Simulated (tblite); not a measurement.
**Run report: C$_{3}$H$_{12}$N$_{2}$Si$_{2}$, geometry relaxation**

C$_{3}$H$_{12}$N$_{2}$Si$_{2}$, computed with GFN2-xTB geometry optimisation, gas phase (tblite 0.8.0).

It belongs to a series of runs on one base structure; here: constitutional isomer.

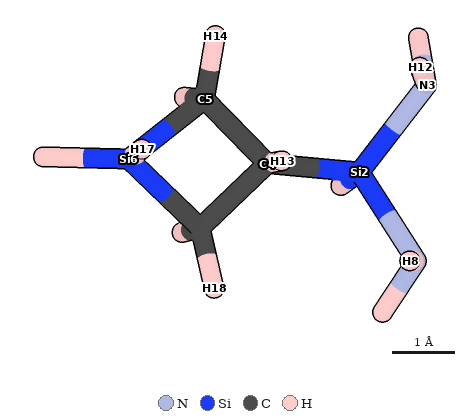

The starting structure (stick view, seen at a tilt; atoms are numbered from 1 in the order of the input).

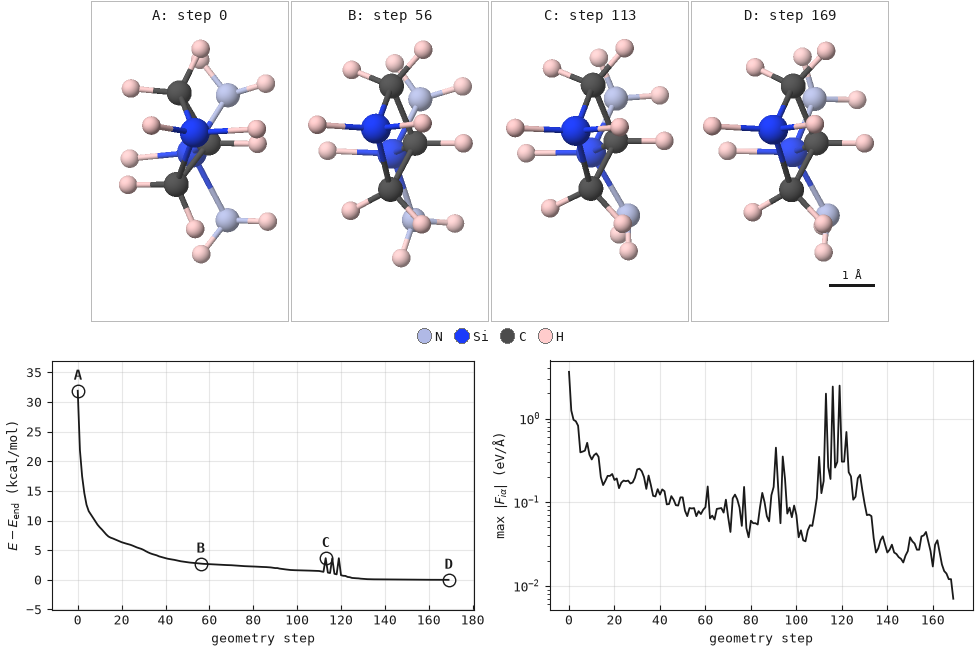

Frames of the relaxation (ball-and-stick view, seen at an oblique angle) above the curves, on which the letters mark them (steps are counted from 0).

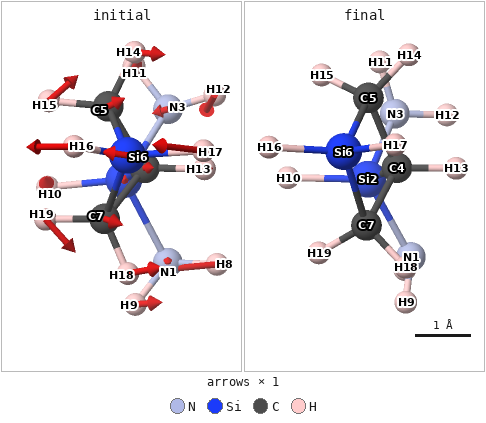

Before (left) and after (right) the relaxation, at one scale (ball-and-stick view, seen at an oblique angle). The red arrows give the displacements, at true length. The energy falls by 31.9 kcal/mol in 169 geometry steps. The largest force component goes from 3.6 to 0.007 eV/Å. H8 moves most after the best rigid fit: 1.77 Å. Largest moves by element: H 1.77 Å, Si 0.50 Å, C 0.41 Å, N 0.32 Å. Distances before and after: N1–Si2 1.799 → 1.727 Å, Si2–N3 1.793 → 1.728 Å, Si6–C7 1.845 → 1.906 Å, C4–C5 1.494 → 1.549 Å. Among the angles that change: Si2–N1–H9 105.0° → 117.5°, C5–C4–C7 87.5° → 99.4°, Si2–N1–H8 105.4° → 117.0°. (Atoms are counted from 1 in the order of the input.)

These pictures come from the run below.

Input file
```
{"job": {"kind": "relax", "xc": "GFN2-xTB", "basis": "xTB"}, "charge": 0, "multiplicity": 1}
N     -1.990200     1.504800     1.162700
Si    -1.548200     0.304200    -0.101600
N     -2.559400    -1.137000     0.238900
C      0.233800    -0.114700     0.182300
C      0.900700    -0.998700    -0.820400
Si     2.534200    -0.344900    -0.194100
C      1.233200     0.962800    -0.203200
H     -1.462300     1.208700     2.027700
H     -1.546500     2.404400     0.851100
H     -1.821400     0.909800    -1.382000
H     -2.803300    -1.674800    -0.614200
H     -2.090700    -1.691500     0.963700
H      0.470200    -0.473200     1.228800
H      0.783900    -2.091800    -0.691600
H      0.760500    -0.727400    -1.883300
H      3.593000    -0.230600    -1.176200
H      2.912300    -0.905300     1.100400
H      1.317100     1.768700     0.530800
H      1.073600     1.335600    -1.227300
```

The first line tells a small driver script what to run in tblite; the rest is the geometry in Å.

Launched with:
```bash
OMP_NUM_THREADS=1 python <driver script> task.json out
```

The program's output
```
step      E/eV     max force
  0    -592.87349    3.728
  1    -593.30860    1.350
  2    -593.49927    1.110
  3    -593.62235    1.229
  4    -593.70755    0.948
  5    -593.75441    0.416
  6    -593.77925    0.402
  7    -593.80368    0.466
  8    -593.82849    0.547
  9    -593.85289    0.418
 10    -593.87213    0.395
 11    -593.88854    0.429
 12    -593.90637    0.425
 13    -593.92522    0.359
 14    -593.93994    0.221
 15    -593.94850    0.184
 16    -593.95429    0.189
 17    -593.96124    0.212
 18    -593.96882    0.209
 19    -593.97585    0.225
 20    -593.98162    0.200
 21    -593.98672    0.206
 22    -593.99152    0.176
 23    -593.99594    0.173
 24    -594.00058    0.186
 25    -594.00654    0.192
 26    -594.01357    0.219
 27    -594.02018    0.172
 28    -594.02555    0.193
 29    -594.03078    0.235
 30    -594.03806    0.247
 31    -594.04727    0.261
 32    -594.05548    0.239
 33    -594.06263    0.204
 34    -594.06843    0.163
 35    -594.07276    0.208
 36    -594.07774    0.191
 37    -594.08491    0.158
 38    -594.08968    0.160
 39    -594.09396    0.165
 40    -594.09838    0.164
 41    -594.10252    0.148
 42    -594.10555    0.163
 43    -594.10822    0.144
 44    -594.11078    0.116
 45    -594.11425    0.176
 46    -594.11756    0.173
 47    -594.12123    0.133
 48    -594.12364    0.132
 49    -594.12567    0.123
 50    -594.12803    0.143
 51    -594.13042    0.111
 52    -594.13210    0.082
 53    -594.13338    0.097
 54    -594.13519    0.115
 55    -594.13719    0.113
 56    -594.13877    0.078
 57    -594.13973    0.102
 58    -594.14052    0.074
 59    -594.14138    0.106
 60    -594.14241    0.093
 61    -594.14306    0.168
 62    -594.14373    0.090
 63    -594.14433    0.080
 64    -594.14530    0.070
 65    -594.14613    0.086
 66    -594.14735    0.094
 67    -594.14845    0.088
 68    -594.14896    0.092
 69    -594.14921    0.134
 70    -594.15005    0.078
 71    -594.15081    0.059
 72    -594.15227    0.135
 73    -594.15357    0.145
 74    -594.15479    0.122
 75    -594.15586    0.092
 76    -594.15687    0.053
 77    -594.15715    0.190
 78    -594.15821    0.049
 79    -594.15873    0.044
 80    -594.15966    0.078
 81    -594.16012    0.072
 82    -594.16112    0.075
 83    -594.16178    0.064
 84    -594.16258    0.093
 85    -594.16296    0.134
 86    -594.16387    0.106
 87    -594.16471    0.083
 88    -594.16629    0.068
 89    -594.16880    0.153
 90    -594.17093    0.194
 91    -594.17090    0.488
 92    -594.17487    0.155
 93    -594.17682    0.070
 94    -594.17921    0.373
 95    -594.18129    0.195
 96    -594.18352    0.078
 97    -594.18501    0.101
 98    -594.18594    0.086
 99    -594.18657    0.095
100    -594.18691    0.085
101    -594.18740    0.044
102    -594.18807    0.046
103    -594.18872    0.043
104    -594.18899    0.051
105    -594.18936    0.061
106    -594.18976    0.069
107    -594.19041    0.074
108    -594.19122    0.099
109    -594.19223    0.120
110    -594.19224    0.408
111    -594.19504    0.148
112    -594.19838    0.222
113    -594.09839    2.406
114    -594.20390    0.309
115    -594.20728    0.322
116    -594.09865    2.503
117    -594.21270    0.386
118    -594.21693    0.407
119    -594.09867    2.499
120    -594.22321    0.366
121    -594.22733    0.359
122    -594.22828    0.793
123    -594.23576    0.306
124    -594.23783    0.294
125    -594.24303    0.130
126    -594.24453    0.132
127    -594.24545    0.201
128    -594.24633    0.223
129    -594.24856    0.162
130    -594.24987    0.114
131    -594.25112    0.079
132    -594.25210    0.078
133    -594.25268    0.076
134    -594.25302    0.042
135    -594.25325    0.028
136    -594.25341    0.030
137    -594.25355    0.036
138    -594.25367    0.040
139    -594.25377    0.032
140    -594.25387    0.032
141    -594.25398    0.031
142    -594.25413    0.038
143    -594.25432    0.032
144    -594.25449    0.031
145    -594.25464    0.026
146    -594.25476    0.022
147    -594.25485    0.019
148    -594.25495    0.025
149    -594.25509    0.036
150    -594.25525    0.047
151    -594.25541    0.044
152    -594.25555    0.034
153    -594.25565    0.031
154    -594.25574    0.035
155    -594.25584    0.043
156    -594.25596    0.044
157    -594.25609    0.047
158    -594.25623    0.036
159    -594.25637    0.032
160    -594.25650    0.023
161    -594.25660    0.038
162    -594.25668    0.040
163    -594.25674    0.030
164    -594.25679    0.020
165    -594.25683    0.015
166    -594.25688    0.017
167    -594.25691    0.015
168    -594.25695    0.013
169    -594.25697    0.009
```

Trajectory as extended XYZ (Å, eV, eV/Å), 6 of the 170 frames kept, from step=0 to step=169
```
19
Properties=species:S:1:pos:R:3:forces:R:3 step=0 energy=-592.87349
N    -1.9902    1.5048    1.1627    1.9090  -0.1180  -0.2440
Si   -1.5482    0.3042   -0.1016   -2.0860  -0.2600   1.3930
N    -2.5594   -1.1370    0.2389    0.8520   0.6830  -0.7820
C     0.2338   -0.1147    0.1823    0.3560   0.2240  -0.1470
C     0.9007   -0.9987   -0.8204    0.4990  -3.6130  -0.7730
Si    2.5342   -0.3449   -0.1941    1.5770  -0.4500  -0.5830
C     1.2332    0.9628   -0.2032    0.1470   2.5450   1.4660
H    -1.4623    1.2087    2.0277   -0.9570   0.6890  -0.9700
H    -1.5465    2.4044    0.8511   -0.7350  -0.9340   0.7020
H    -1.8214    0.9098   -1.3820   -0.0590  -0.0090  -0.3120
H    -2.8033   -1.6748   -0.6142    0.3600   0.2960   1.2140
H    -2.0907   -1.6915    0.9637   -0.5860  -0.1000  -0.7130
H     0.4702   -0.4732    1.2288   -0.4750   0.2980  -0.9070
H     0.7839   -2.0918   -0.6916   -0.5530   0.2540  -0.3520
H     0.7605   -0.7274   -1.8833   -0.3680  -0.2520   0.7030
H     3.5930   -0.2306   -1.1762    0.3840  -0.0020  -0.0370
H     2.9123   -0.9053    1.1004    0.0450   0.1020  -0.0300
H     1.3171    1.7687    0.5308   -0.1760   0.4800  -0.3220
H     1.0736    1.3356   -1.2273   -0.1360   0.1650   0.6920
19
Properties=species:S:1:pos:R:3:forces:R:3 step=34 energy=-594.06843
N    -2.0565    1.5140    1.0021   -0.0400   0.0650  -0.1440
Si   -1.5018    0.3218   -0.1224   -0.1260   0.0300   0.0010
N    -2.5345   -1.0339    0.1660   -0.0400   0.0530  -0.0460
C     0.3321   -0.1238    0.1687    0.0100  -0.0580   0.0120
C     1.0058   -1.1858   -0.7245    0.0890  -0.0700  -0.0240
Si    2.6974   -0.3309   -0.4710   -0.1020  -0.0140  -0.0050
C     1.3912    0.9847    0.0056    0.0780   0.0240  -0.0110
H    -2.0748    1.3001    1.9826   -0.0080  -0.0570   0.0900
H    -1.8091    2.4786    0.8701    0.0710   0.0200  -0.0240
H    -1.7689    0.8592   -1.4623    0.0540  -0.0960   0.1050
H    -2.9051   -1.5766   -0.5918    0.0620   0.0240  -0.0760
H    -2.3934   -1.6204    0.9691    0.0600  -0.0100   0.0400
H     0.4066   -0.4830    1.2003    0.0090  -0.0420   0.0910
H     0.8664   -2.2054   -0.3805   -0.0390  -0.1230  -0.0400
H     0.6555   -1.1224   -1.7529   -0.0550  -0.0400  -0.0140
H     3.5921   -0.1358   -1.6207   -0.0820   0.0150   0.1230
H     3.4244   -0.8705    0.6912   -0.0110   0.0740  -0.1190
H     1.5211    1.5999    0.8889    0.0770   0.1190   0.0750
H     1.1417    1.6394   -0.8259   -0.0070   0.0870  -0.0320
19
Properties=species:S:1:pos:R:3:forces:R:3 step=68 energy=-594.14896
N    -2.0709    1.6320    0.8024    0.0050   0.0170   0.0750
Si   -1.4315    0.3169   -0.1101   -0.0010   0.0040  -0.0340
N    -2.5588   -0.9872    0.0712    0.0240  -0.0110  -0.0120
C     0.3529   -0.1663    0.3603    0.0120   0.0010  -0.0020
C     0.9797   -1.2498   -0.5542   -0.0070  -0.0370   0.0000
Si    2.6040   -0.2610   -0.6779    0.0160  -0.0270   0.0020
C     1.4186    0.9498    0.2043    0.0190   0.0040  -0.0230
H    -2.6726    1.4462    1.5876    0.0360   0.0250  -0.0450
H    -1.4816    2.4289    0.9806   -0.0560  -0.0630   0.0360
H    -1.4481    0.7394   -1.5125   -0.0240  -0.0390  -0.0490
H    -2.6522   -1.6117   -0.7129   -0.0040   0.0440  -0.0060
H    -2.5097   -1.5417    0.9117   -0.0080   0.0510   0.0260
H     0.3867   -0.5294    1.3923   -0.0070   0.0140   0.0130
H     1.0135   -2.2361   -0.0953    0.0080  -0.0220  -0.0120
H     0.4449   -1.3553   -1.4982    0.0200   0.0190   0.0130
H     3.1025    0.0680   -2.0152   -0.0240   0.0390   0.0160
H     3.7063   -0.7894    0.1341   -0.0140   0.0330   0.0180
H     1.7340    1.3870    1.1513    0.0090  -0.0100  -0.0330
H     1.0725    1.7689   -0.4270   -0.0030  -0.0400   0.0140
19
Properties=species:S:1:pos:R:3:forces:R:3 step=101 energy=-594.18740
N    -1.8833    1.5813    0.8628    0.0040  -0.0300   0.0300
Si   -1.4092    0.2645   -0.1321    0.0190   0.0300  -0.0060
N    -2.6288   -0.9522    0.0124   -0.0320   0.0110  -0.0070
C     0.3692   -0.1921    0.3671    0.0090   0.0060   0.0090
C     1.0334   -1.2719   -0.5239    0.0020   0.0060   0.0120
Si    2.5967   -0.2019   -0.7344   -0.0010  -0.0120   0.0340
C     1.4001    0.9539    0.1958    0.0020   0.0030  -0.0010
H    -2.8430    1.7352    1.1094   -0.0110   0.0130  -0.0310
H    -1.2500    2.0322    1.4963    0.0060   0.0060  -0.0130
H    -1.4264    0.6134   -1.5599   -0.0280   0.0170   0.0000
H    -2.6340   -1.7073   -0.6521    0.0180  -0.0060   0.0220
H    -2.8724   -1.2974    0.9266    0.0220  -0.0120  -0.0100
H     0.3901   -0.5278    1.4079    0.0160  -0.0260  -0.0050
H     1.1496   -2.2342   -0.0301   -0.0180  -0.0380   0.0130
H     0.4794   -1.4489   -1.4437   -0.0090  -0.0050  -0.0310
H     3.0074    0.1608   -2.0914   -0.0050   0.0080  -0.0030
H     3.7583   -0.6518    0.0406    0.0130   0.0070  -0.0120
H     1.7420    1.3752    1.1390    0.0060   0.0130   0.0250
H     1.0108    1.7782   -0.3979   -0.0130   0.0090  -0.0270
19
Properties=species:S:1:pos:R:3:forces:R:3 step=135 energy=-594.25325
N    -1.8920    1.3972    1.1263   -0.0070   0.0030  -0.0040
Si   -1.4279    0.2610   -0.0869   -0.0120   0.0250  -0.0020
N    -2.6346   -0.9686    0.0322    0.0000   0.0040  -0.0220
C     0.3704   -0.1844    0.3345   -0.0090   0.0060   0.0100
C     1.0206   -1.2557   -0.5750   -0.0010   0.0030   0.0120
Si    2.6255   -0.2319   -0.6832    0.0050   0.0250  -0.0100
C     1.3943    0.9645    0.1474    0.0030  -0.0040   0.0050
H    -2.8335    1.7527    1.0987    0.0040  -0.0120   0.0020
H    -1.2495    2.1442    1.3305   -0.0070   0.0230   0.0080
H    -1.4921    0.6925   -1.4938   -0.0110   0.0010   0.0010
H    -2.6001   -1.7270   -0.6278    0.0130  -0.0140   0.0080
H    -2.8441   -1.3259    0.9500   -0.0110   0.0000   0.0030
H     0.4260   -0.5273    1.3707    0.0170  -0.0160   0.0040
H     1.0622   -2.2461   -0.1255    0.0060  -0.0110  -0.0030
H     0.4997   -1.3574   -1.5267    0.0000   0.0050   0.0010
H     3.1343    0.1177   -2.0112    0.0010  -0.0050  -0.0020
H     3.7254   -0.6902    0.1704   -0.0020  -0.0070   0.0020
H     1.6847    1.4494    1.0777    0.0060  -0.0100   0.0010
H     1.0212    1.7446   -0.5156    0.0050  -0.0160  -0.0140
19
Properties=species:S:1:pos:R:3:forces:R:3 step=169 energy=-594.25697
N    -1.9196    1.3957    1.1369   -0.0030   0.0070   0.0030
Si   -1.4176    0.2777   -0.0795   -0.0040   0.0020   0.0040
N    -2.6099   -0.9703    0.0047   -0.0030   0.0000   0.0010
C     0.3784   -0.1785    0.3432    0.0010  -0.0030  -0.0010
C     1.0107   -1.2529   -0.5764    0.0050  -0.0030  -0.0020
Si    2.6247   -0.2440   -0.6971    0.0010  -0.0020  -0.0030
C     1.4129    0.9593    0.1500    0.0000   0.0040  -0.0010
H    -2.8810    1.6949    1.1149    0.0060  -0.0060  -0.0010
H    -1.3236    2.1867    1.3163    0.0000  -0.0020   0.0010
H    -1.4710    0.7321   -1.4800   -0.0020  -0.0020  -0.0040
H    -2.4730   -1.7879   -0.5655    0.0020   0.0010   0.0000
H    -2.9215   -1.2470    0.9217    0.0000  -0.0030  -0.0050
H     0.4399   -0.5277    1.3769   -0.0010  -0.0020   0.0020
H     1.0499   -2.2464   -0.1330   -0.0030   0.0030   0.0030
H     0.4808   -1.3464   -1.5240   -0.0010   0.0060   0.0050
H     3.1260    0.1041   -2.0282    0.0000  -0.0020  -0.0030
H     3.7254   -0.7213    0.1447    0.0030  -0.0030   0.0030
H     1.7173    1.4397    1.0780   -0.0030   0.0000  -0.0010
H     1.0415    1.7415   -0.5111    0.0030   0.0060  -0.0010
```

Results in brief

- outcome: converged
- total energy: −594.2570 eV
- hardware: 1 CPU thread, shared host
- wall time: 2.3 s
- peak memory: 0.18 GiB

Hardware: one thread of Arm Neoverse N1. The machine was shared with other jobs.
